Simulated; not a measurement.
# Layer-resolved density of states of Mg/Rh(100)

The density of states of Mg/Rh(100), projected onto the atoms of each layer (PBE, 6 × 6 k-points in the plane). Symbols along the top name the layers, the dashed line is the Fermi level. The brightest or darkest 1 % of values share one colour.

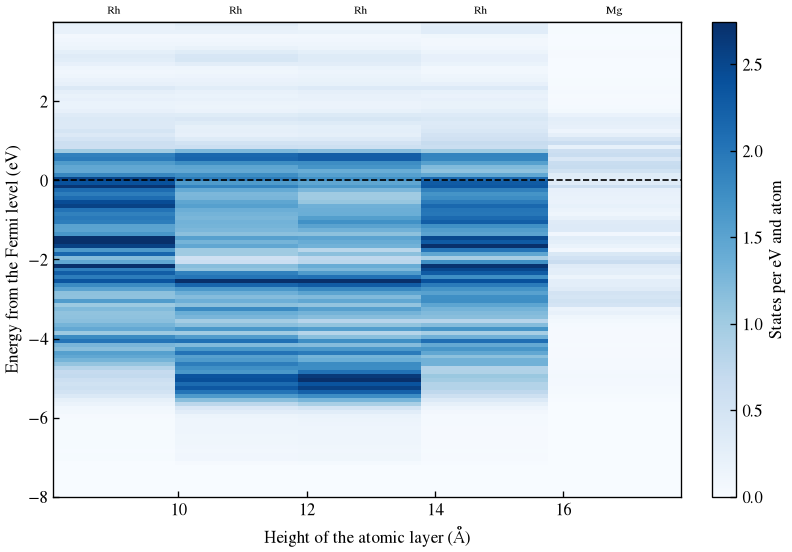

Within 1 eV of the Fermi level the Rh layer at 9.0 Å has the most states, 1.85 per eV and atom, and the Mg layer at 16.8 Å (one atom a cell, where full layers have four) the fewest, 0.37. There is one Mg atom to 28.9 Å² of surface. Mg sits on the upper face alone, at bridge sites; whether it would rather sit elsewhere isn't told here. The lower face is bare.

Unless a measurement is named, the values are calculated.

Measured cost: 5.3 min on 4 threads of Arm Neoverse V2, shared host (relaxation of atoms and DOS, PBE, MgRh16, 17 atoms, k-mesh 6×6×1, cutoff 420 eV).
